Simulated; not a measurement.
# Run report: C, geometry relaxation (part 2 of 2)

Continued. System: C (1 atom in the cell). Method: DFT PBE, scalar-relativistic, plane waves, PAW, no spin polarisation; cutoff 420 eV, 32×32×34 k-mesh, Gaussian smearing of 0.1 eV. The structure was made by a generator, so it may or may not be a known phase.

Geometry of the input (Å; fractional positions):
```
0.9965  -1.7841  0.0000
0.9965  1.7841  0.0000
0.0000  0.0000  1.5796
C  0.0000  0.0000  0.0000
```

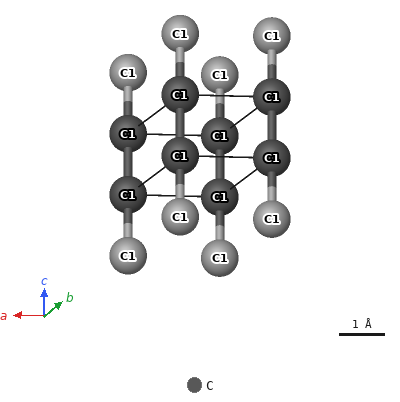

The geometry at step 5 of the log (ball-and-stick view of the cell of the calculation, seen at an oblique angle; neighbours outside the cell are drawn fainter; atoms are numbered from 1 in the order of the input).

## The program's output, continued
```
SCF iter   1: F=—  HF=-248.000317 eV  |F-HF|=—  |Δ(HF+E_count)|=         —  Δρ=9.04e-3  dr2=2.30e-3  ethr=5.80e-5  ⟨swp⟩=1.0  Hψ=306349  notcnv=0
preconditioner: auto → none  [metal: Δε(μ)=0.017 eV  Ē_g=25.015 eV  σ=0.100 eV  W_gap=0.10  n_scr=0 (ndim 8)  ℏωp=31.4 eV  f_vac=0.000  D(μ)=0.16/eV (n_scr^D=0)]
SCF iter   2: F=—  HF=-247.999705 eV  |F-HF|=—  |Δ(HF+E_count)|=   6.12e-4  Δρ=3.70e-3  dr2=3.66e-4  ethr=5.75e-5  ⟨swp⟩=1.0  Hψ=29484  notcnv=0
SCF iter   3: F=—  HF=-247.999607 eV  |F-HF|=—  |Δ(HF+E_count)|=   9.80e-5  Δρ=1.94e-4  dr2=4.11e-7  ethr=9.14e-6  ⟨swp⟩=1.1  Hψ=29810  notcnv=0
SCF iter   4: F=—  HF=-247.999609 eV  |F-HF|=—  |Δ(HF+E_count)|=   2.45e-6  Δρ=1.00e-5  dr2=1.07e-9  ethr=1.03e-8  ⟨swp⟩=2.2  Hψ=39218  notcnv=0
SCF iter   5: F=-247.999609 eV  HF=-247.999609 eV  |F-HF|=5.12e-13  |Δ(HF+E_count)|=   1.25e-9  Δρ=7.49e-7  dr2=7.77e-12  ethr=1.00e-12  ⟨swp⟩=5.4  Hψ=104475  notcnv=0
the search or the solves at the SCF's close seem to have found levels that the self-consistency loop had missed (the run counts 1). By its estimate they hold under 1e-12 electrons; where the run keeps them, the occupations were computed again with them
SCF 9 converged in 5 iterations: F = -247.999609 eV  dr2 = 7.77e-12
relax step   9: F+E_penalty+E_count = -247.99960924 eV  Δ(F+E_penalty+E_count) = +3.326e-5 eV  max|allowed force component| = 0.000e0 eV/Å  Δτ_max = 0.0000 Å  P = -0.250 GPa  Ω = 5.608 Å³  energy of the carried Pulay correction = +4.681e-6 eV  (5 SCF iters, accepted)
Crystal: 1 atoms, lattice volume = 5.603 Å³
iter 1 solved again at ethr=1.85e-7 eV; its pass at ethr=3.10e-3 eV (dr2=7.38e-6 eV) is discarded
SCF iter   1: F=—  HF=-247.999638 eV  |F-HF|=—  |Δ(HF+E_count)|=         —  Δρ=5.52e-4  dr2=8.62e-6  ethr=1.85e-7  ⟨swp⟩=2.1  Hψ=278017  notcnv=0
preconditioner: auto → none  [metal: Δε(μ)=0.009 eV  Ē_g=25.027 eV  σ=0.100 eV  W_gap=0.05  n_scr=0 (ndim 8)  ℏωp=31.4 eV  f_vac=0.000  D(μ)=0.16/eV (n_scr^D=0)]
SCF iter   2: F=—  HF=-247.999638 eV  |F-HF|=—  |Δ(HF+E_count)|=   5.34e-7  Δρ=2.25e-4  dr2=1.36e-6  ethr=1.85e-7  ⟨swp⟩=1.0  Hψ=29484  notcnv=0
SCF iter   3: F=-247.999638 eV  HF=-247.999638 eV  |F-HF|=2.24e-9  |Δ(HF+E_count)|=   3.81e-7  Δρ=1.20e-5  dr2=1.66e-9  ethr=2.50e-9  ⟨swp⟩=5.0  Hψ=113976  notcnv=0
SCF 10 converged in 3 iterations: F = -247.999638 eV  dr2 = 1.66e-9
relax step  10: F+E_penalty+E_count = -247.99963754 eV  Δ(F+E_penalty+E_count) = -2.829e-5 eV  max|allowed force component| = 0.000e0 eV/Å  Δτ_max = 0.0000 Å  P = -0.026 GPa  Ω = 5.603 Å³  energy of the carried Pulay correction = +3.067e-5 eV  (3 SCF iters, dr2 threshold 1.00e-7 eV, accepted)
Crystal: 1 atoms, lattice volume = 5.604 Å³
iter 1 solved again at ethr=4.84e-8 eV; its pass at ethr=3.10e-3 eV (dr2=1.94e-6 eV) is discarded
SCF iter   1: F=—  HF=-247.999635 eV  |F-HF|=—  |Δ(HF+E_count)|=         —  Δρ=2.81e-4  dr2=2.30e-6  ethr=4.84e-8  ⟨swp⟩=2.1  Hψ=275331  notcnv=0
preconditioner: auto → none  [metal: Δε(μ)=0.002 eV  Ē_g=25.027 eV  σ=0.100 eV  W_gap=0.01  n_scr=0 (ndim 8)  ℏωp=31.4 eV  f_vac=0.000  D(μ)=0.16/eV (n_scr^D=0)]
SCF iter   2: F=—  HF=-247.999637 eV  |F-HF|=—  |Δ(HF+E_count)|=   1.10e-6  Δρ=1.14e-4  dr2=3.57e-7  ethr=4.84e-8  ⟨swp⟩=1.0  Hψ=29484  notcnv=0
SCF iter   3: F=-247.999636 eV  HF=-247.999636 eV  |F-HF|=4.61e-10  |Δ(HF+E_count)|=   1.09e-7  Δρ=5.60e-6  dr2=3.45e-10  ethr=5.91e-10  ⟨swp⟩=4.9  Hψ=112512  notcnv=0
SCF 11 converged in 3 iterations: F = -247.999636 eV  dr2 = 3.45e-10
relax step  11: F+E_penalty+E_count = -247.99963648 eV  Δ(F+E_penalty+E_count) = +1.057e-6 eV  max|allowed force component| = 0.000e0 eV/Å  Δτ_max = 0.0000 Å  P = +0.002 GPa  Ω = 5.604 Å³  energy of the carried Pulay correction = +2.741e-5 eV  (3 SCF iters, dr2 threshold 2.36e-8 eV, accepted)
Initial wavefunctions: pseudopotential atomic-orbital guess (no wavefunctions were taken with the density)
iter 1 solved again at ethr=2.61e-8 eV; its pass at ethr=3.10e-3 eV (dr2=1.04e-6 eV) is discarded
SCF iter   1: F=—  HF=-247.999631 eV  |F-HF|=—  |Δ(HF+E_count)|=         —  Δρ=5.76e-5  dr2=1.79e-8  ethr=2.61e-8  ⟨swp⟩=2.2  Hψ=311840  notcnv=0
SCF iter   2: F=—  HF=-247.999633 eV  |F-HF|=—  |Δ(HF+E_count)|=   1.81e-6  Δρ=2.93e-5  dr2=4.61e-9  ethr=4.47e-10  ⟨swp⟩=2.0  Hψ=37935  notcnv=0
SCF iter   3: F=-247.999633 eV  HF=-247.999633 eV  |F-HF|=3.30e-12  |Δ(HF+E_count)|=   2.50e-8  Δρ=4.56e-7  dr2=2.68e-12  ethr=1.00e-12  ⟨swp⟩=3.4  Hψ=105549  notcnv=0
SCF 12 converged in 3 iterations: F = -247.999633 eV  dr2 = 2.68e-12
relax step  12: F+E_penalty+E_count = -247.99963301 eV  Δ(F+E_penalty+E_count) = +3.470e-6 eV  max|allowed force component| = 0.000e0 eV/Å  Δτ_max = 0.0000 Å  P = +0.002 GPa  Ω = 5.604 Å³  stress off target by 1.15e-1 GPa  SCF on the basis re-selected at this cell (its energy is not comparable with the rows above)  (3 SCF iters)
basis re-selected at this cell: Δ(F+E_penalty+E_count) = +3.470e-6 eV, ΔP = -0.001 GPa vs the last step (what re-selecting the basis moved, of the pressure what is left beyond the Pulay correction that the steps carried, after the strain that the cell walked since its last selection, with what the two solves' SCF thresholds leave and, on support functions, any second-order correction that the steps lacked; it is no measure of the basis error at this ecutwfc). This SCF's stress stands 1.15e-1 GPa from its target on what of the cell is left free (relax.cell.stress_tol is 5.00e-2 GPa) and its largest allowed force component is 0.00e0 eV/Å (relax.f_tol is 1.00e-2 eV/Å): not within both, so this SCF does not close the relaxation
Crystal: 1 atoms, lattice volume = 5.606 Å³
iter 1 solved again at ethr=1.34e-7 eV; its pass at ethr=3.10e-3 eV (dr2=5.37e-6 eV) is discarded
SCF iter   1: F=—  HF=-247.999629 eV  |F-HF|=—  |Δ(HF+E_count)|=         —  Δρ=4.72e-4  dr2=6.33e-6  ethr=1.34e-7  ⟨swp⟩=2.1  Hψ=276666  notcnv=0
preconditioner: auto → none  [metal: Δε(μ)=0.006 eV  Ē_g=25.023 eV  σ=0.100 eV  W_gap=0.03  n_scr=0 (ndim 8)  ℏωp=31.4 eV  f_vac=0.000  D(μ)=0.16/eV (n_scr^D=0)]
SCF iter   2: F=—  HF=-247.999629 eV  |F-HF|=—  |Δ(HF+E_count)|=   4.30e-8  Δρ=1.92e-4  dr2=9.91e-7  ethr=1.34e-7  ⟨swp⟩=1.0  Hψ=29484  notcnv=0
SCF iter   3: F=-247.999629 eV  HF=-247.999629 eV  |F-HF|=1.59e-9  |Δ(HF+E_count)|=   2.82e-7  Δρ=1.02e-5  dr2=1.11e-9  ethr=8.30e-10  ⟨swp⟩=5.0  Hψ=113376  notcnv=0
SCF 13 converged in 3 iterations: F = -247.999629 eV  dr2 = 1.11e-9
relax step  13: F+E_penalty+E_count = -247.99962898 eV  Δ(F+E_penalty+E_count) = +4.031e-6 eV  max|allowed force component| = 0.000e0 eV/Å  Δτ_max = 0.0000 Å  P = -0.027 GPa  Ω = 5.606 Å³  energy of the carried Pulay correction = -1.037e-5 eV  (3 SCF iters, dr2 threshold 3.32e-8 eV, accepted)
iter 1 solved again at ethr=2.77e-9 eV; its pass at ethr=3.10e-3 eV (dr2=1.11e-7 eV) is discarded
SCF iter   1: F=—  HF=-247.999634 eV  |F-HF|=—  |Δ(HF+E_count)|=         —  Δρ=6.92e-5  dr2=1.25e-7  ethr=2.77e-9  ⟨swp⟩=2.1  Hψ=274974  notcnv=0
preconditioner: auto → none  [metal: Δε(μ)=0.000 eV  Ē_g=25.027 eV  σ=0.100 eV  W_gap=0.00  n_scr=0 (ndim 8)  ℏωp=31.4 eV  f_vac=0.000  D(μ)=0.16/eV (n_scr^D=0)]
SCF iter   2: F=-247.999636 eV  HF=-247.999636 eV  |F-HF|=2.78e-9  |Δ(HF+E_count)|=   1.64e-6  Δρ=3.00e-5  dr2=2.16e-8  ethr=6.27e-10  ⟨swp⟩=4.7  Hψ=108203  notcnv=0
SCF 14 converged in 2 iterations: F = -247.999636 eV  dr2 = 2.16e-8
relax step  14: F+E_penalty+E_count = -247.99963590 eV  Δ(F+E_penalty+E_count) = -6.925e-6 eV  max|allowed force component| = 0.000e0 eV/Å  Δτ_max = 0.0000 Å  P = +0.035 GPa  Ω = 5.604 Å³  energy of the carried Pulay correction = -3.442e-6 eV  (2 SCF iters, dr2 threshold 2.51e-8 eV, rejected (line search))
Crystal: 1 atoms, lattice volume = 5.605 Å³
iter 1 solved again at ethr=7.59e-11 eV; its pass at ethr=3.10e-3 eV (dr2=3.04e-9 eV) is discarded
SCF iter   1: F=—  HF=-247.999630 eV  |F-HF|=—  |Δ(HF+E_count)|=         —  Δρ=9.95e-6  dr2=2.58e-9  ethr=7.59e-11  ⟨swp⟩=2.0  Hψ=277899  notcnv=0
preconditioner: auto → none  [metal: Δε(μ)=0.003 eV  Ē_g=25.024 eV  σ=0.100 eV  W_gap=0.02  n_scr=0 (ndim 8)  ℏωp=31.4 eV  f_vac=0.000  D(μ)=0.16/eV (n_scr^D=0)]
SCF iter   2: F=—  HF=-247.999632 eV  |F-HF|=—  |Δ(HF+E_count)|=   1.66e-6  Δρ=4.35e-6  dr2=4.10e-10  ethr=6.46e-11  ⟨swp⟩=1.7  Hψ=34286  notcnv=0
SCF iter   3: F=-247.999632 eV  HF=-247.999632 eV  |F-HF|=4.89e-12  |Δ(HF+E_count)|=  1.03e-10  Δρ=5.09e-7  dr2=3.00e-12  ethr=1.00e-12  ⟨swp⟩=3.0  Hψ=101895  notcnv=0
SCF 15 converged in 3 iterations: F = -247.999632 eV  dr2 = 3.00e-12
relax step  15: F+E_penalty+E_count = -247.99963181 eV  Δ(F+E_penalty+E_count) = -2.827e-6 eV  max|allowed force component| = 0.000e0 eV/Å  Δτ_max = 0.0000 Å  P = -0.008 GPa  Ω = 5.605 Å³  energy of the carried Pulay correction = -8.030e-6 eV  (3 SCF iters, accepted)
iter 1 solved again at ethr=2.54e-8 eV; its pass at ethr=3.10e-3 eV (dr2=1.01e-6 eV) is discarded
SCF iter   1: F=—  HF=-247.999642 eV  |F-HF|=—  |Δ(HF+E_count)|=         —  Δρ=1.45e-5  dr2=1.11e-9  ethr=2.54e-8  ⟨swp⟩=2.2  Hψ=311960  notcnv=0
SCF iter   2: F=—  HF=-247.999644 eV  |F-HF|=—  |Δ(HF+E_count)|=   1.67e-6  Δρ=7.37e-6  dr2=2.86e-10  ethr=2.78e-11  ⟨swp⟩=2.2  Hψ=37826  notcnv=0
SCF iter   3: F=-247.999644 eV  HF=-247.999644 eV  |F-HF|=8.53e-14  |Δ(HF+E_count)|=   1.70e-9  Δρ=2.22e-7  dr2=1.11e-12  ethr=1.00e-12  ⟨swp⟩=3.0  Hψ=103291  notcnv=0
SCF 16 converged in 3 iterations: F = -247.999644 eV  dr2 = 1.11e-12
relax step  16: F+E_penalty+E_count = -247.99964355 eV  Δ(F+E_penalty+E_count) = -1.174e-5 eV  max|allowed force component| = 0.000e0 eV/Å  Δτ_max = 0.0000 Å  P = -0.005 GPa  Ω = 5.605 Å³  stress off target by 3.17e-2 GPa  SCF on the basis re-selected at this cell (its energy is not comparable with the rows above)  (3 SCF iters)
basis re-selected at this cell: Δ(F+E_penalty+E_count) = -1.174e-5 eV, ΔP = +0.004 GPa vs the last step (what re-selecting the basis moved, of the pressure what is left beyond the Pulay correction that the steps carried, after the strain that the cell walked since its last selection, with what the two solves' SCF thresholds leave and, on support functions, any second-order correction that the steps lacked; it is no measure of the basis error at this ecutwfc). This SCF's stress stands 3.17e-2 GPa from its target on what of the cell is left free (relax.cell.stress_tol is 5.00e-2 GPa) and its largest allowed force component is 0.00e0 eV/Å (relax.f_tol is 1.00e-2 eV/Å): within both
SCF converged after 3 iterations
Free energy (F): -247.999644 eV
Harris-Foulkes:  -247.999644 eV  (|F-HF|=8.53e-14)
Internal energy: -247.998849 eV  (E = F + TS)
E sigma→0 (E₀):  -247.999246 eV
Entropy (-TS):   -0.000794 eV (-0.794 meV/atom)
Fermi energy:    14.399089 eV
--- Per-component energies (eV) ---
  E_band       = 22.862477
  E_kinetic    = 87.038502
  E_local      = -38.003738  (includes V_loc(G=0)·N_el)
  E_nonlocal   = 26.877544
  E_hartree    = 5.879498
  E_xc         = -47.719458
  E_vxc        = -59.224120  (∫ρ·V_xc dr)
  E_paw        = -98.371035  (= ΣΔE_a)
  E_vpaw       = -5.584717  (= ΣTr[D̂ρ^β])
  E_aug_tail   = 0.000005  (compensation charges beyond the density's cutoff)
  E_ewald      = -183.700168
  E_smearing   = -0.000794  (= −TS)
  E_closure    = 0.000000  (closes the sum)
  Σ components = -247.999644   (vs F -247.999644, Δ=0.00e0)
--- Forces (eV/Å), atoms counted from 1 ---
  atom   1  C      0.00000000     0.00000000     0.00000000
  max |Σ_I F_I| component: 0.00e0 eV/Å
--- Stress (GPa, compression-positive) ---
       -0.031701       0.000000       0.000000
        0.000000       0.022469       0.000000
        0.000000       0.000000      -0.005330
  P = ⅓ Tr σ = -0.0049 GPa (-0.049 kbar)
--- Band table (eV; the first three rows and the last of 4914) ---
  k-point 0: bands = ["-7.6510", "20.5215", "21.8230", "31.1108", "39.5838", "43.0132"]
  k-point 1: bands = ["-7.6097", "20.5565", "21.8537", "30.7027", "39.8103", "43.1216"]
  k-point 2: bands = ["-7.4855", "20.6635", "21.9575", "29.6340", "40.3413", "43.4485"]
  k-point 4913: bands = ["7.3304", "12.0645", "15.3446", "24.5080", "24.5098", "46.3461"]
--- Relaxed structure (14 steps of the walk, 12 accepted, 2 SCFs on fresh bases) ---
  F+E_penalty+E_count = -247.99964355 eV   max|allowed force component| = 0.000e0 eV/Å   (the final SCF, on the basis selected at the relaxed cell)
  cell:  # Å, volume = 5.6052 Å³
    - [0.9823679993364115, -1.8009209553605772, 0.0]
    - [0.9823679993364115, 1.8009209553605772, 0.0]
    - [0.0, 0.0, 1.584122661882566]
  atoms:
    - { symbol: C, position: [0.0, 0.0, 0.0] }
```

## Trajectory as extended XYZ (Å, eV, eV/Å), 16 frames, from step=1 to step=16
```
1
Lattice="0.9965 -1.7841 0.0000 0.9965 1.7841 0.0000 0.0000 0.0000 1.5796" Properties=species:S:1:pos:R:3:forces:R:3 step=1 energy=-247.99908 pressure_GPa=-0.05
C     0.0000    0.0000    0.0000    0.0000   0.0000   0.0000
1
Lattice="0.9946 -1.7814 0.0000 0.9946 1.7814 0.0000 0.0000 0.0000 1.5825" Properties=species:S:1:pos:R:3:forces:R:3 step=2 energy=-247.99952 pressure_GPa=-0.14
C     0.0000    0.0000    0.0000    0.0000   0.0000   0.0000
1
Lattice="0.9929 -1.7794 0.0000 0.9929 1.7794 0.0000 0.0000 0.0000 1.5842" Properties=species:S:1:pos:R:3:forces:R:3 step=3 energy=-247.99965 pressure_GPa=0.01
C     0.0000    0.0000    0.0000    0.0000   0.0000   0.0000
1
Lattice="0.9928 -1.7797 0.0000 0.9928 1.7797 0.0000 0.0000 0.0000 1.5842" Properties=species:S:1:pos:R:3:forces:R:3 step=4 energy=-247.99965 pressure_GPa=0.00
C     0.0000    0.0000    0.0000    0.0000   0.0000   0.0000
1
Lattice="0.9922 -1.7813 0.0000 0.9922 1.7813 0.0000 0.0000 0.0000 1.5841" Properties=species:S:1:pos:R:3:forces:R:3 step=5 energy=-247.99964 pressure_GPa=-0.03
C     0.0000    0.0000    0.0000    0.0000   0.0000   0.0000
1
Lattice="0.9914 -1.7828 0.0000 0.9914 1.7828 0.0000 0.0000 0.0000 1.5841" Properties=species:S:1:pos:R:3:forces:R:3 step=6 energy=-247.99965 pressure_GPa=-0.01
C     0.0000    0.0000    0.0000    0.0000   0.0000   0.0000
1
Lattice="0.9899 -1.7857 0.0000 0.9899 1.7857 0.0000 0.0000 0.0000 1.5842" Properties=species:S:1:pos:R:3:forces:R:3 step=7 energy=-247.99964 pressure_GPa=-0.02
C     0.0000    0.0000    0.0000    0.0000   0.0000   0.0000
1
Lattice="0.9459 -1.8728 0.0000 0.9459 1.8728 0.0000 0.0000 0.0000 1.5836" Properties=species:S:1:pos:R:3:forces:R:3 step=8 energy=-247.99851 pressure_GPa=2.37 accepted=F
C     0.0000    0.0000    0.0000    0.0000   0.0000   0.0000
1
Lattice="0.9837 -1.7990 0.0000 0.9837 1.7990 0.0000 0.0000 0.0000 1.5844" Properties=species:S:1:pos:R:3:forces:R:3 step=9 energy=-247.99961 pressure_GPa=-0.25
C     0.0000    0.0000    0.0000    0.0000   0.0000   0.0000
1
Lattice="0.9861 -1.7936 0.0000 0.9861 1.7936 0.0000 0.0000 0.0000 1.5841" Properties=species:S:1:pos:R:3:forces:R:3 step=10 energy=-247.99964 pressure_GPa=-0.03
C     0.0000    0.0000    0.0000    0.0000   0.0000   0.0000
1
Lattice="0.9847 -1.7964 0.0000 0.9847 1.7964 0.0000 0.0000 0.0000 1.5840" Properties=species:S:1:pos:R:3:forces:R:3 step=11 energy=-247.99964 pressure_GPa=0.00
C     0.0000    0.0000    0.0000    0.0000   0.0000   0.0000
1
Lattice="0.9847 -1.7964 0.0000 0.9847 1.7964 0.0000 0.0000 0.0000 1.5840" Properties=species:S:1:pos:R:3:forces:R:3 step=12 energy=-247.99963 pressure_GPa=0.00
C     0.0000    0.0000    0.0000    0.0000   0.0000   0.0000
1
Lattice="0.9826 -1.8008 0.0000 0.9826 1.8008 0.0000 0.0000 0.0000 1.5840" Properties=species:S:1:pos:R:3:forces:R:3 step=13 energy=-247.99963 pressure_GPa=-0.03
C     0.0000    0.0000    0.0000    0.0000   0.0000   0.0000
1
Lattice="0.9821 -1.8009 0.0000 0.9821 1.8009 0.0000 0.0000 0.0000 1.5842" Properties=species:S:1:pos:R:3:forces:R:3 step=14 energy=-247.99964 pressure_GPa=0.03 accepted=F
C     0.0000    0.0000    0.0000    0.0000   0.0000   0.0000
1
Lattice="0.9824 -1.8009 0.0000 0.9824 1.8009 0.0000 0.0000 0.0000 1.5841" Properties=species:S:1:pos:R:3:forces:R:3 step=15 energy=-247.99963 pressure_GPa=-0.01
C     0.0000    0.0000    0.0000    0.0000   0.0000   0.0000
1
Lattice="0.9824 -1.8009 0.0000 0.9824 1.8009 0.0000 0.0000 0.0000 1.5841" Properties=species:S:1:pos:R:3:forces:R:3 step=16 energy=-247.99964 pressure_GPa=-0.00
C     0.0000    0.0000    0.0000    0.0000   0.0000   0.0000
```

## Summary

```tsv
quantity	value
outcome	converged
space group (tolerance 0.01 Å)	Cmmm (65)
electrons treated	4
free energy	−247.9996 eV
Fermi energy	14.399 eV
gap on the k-point mesh	none (metallic)
pressure	0.00 GPa
final volume	5.61 Å³
largest force (length of the vector) at the end	under 0.001 eV/Å
final cell	a = 2.051 Å, b = 2.051 Å, c = 1.584 Å, α = 90.00°, β = 90.00°, γ = 122.78°
hardware	1 thread of Intel Xeon @ 2.50GHz (Skylake/Cascade Lake), 189 GiB of memory available, shared host
wall time	13 min
peak memory	0.69 GiB
```
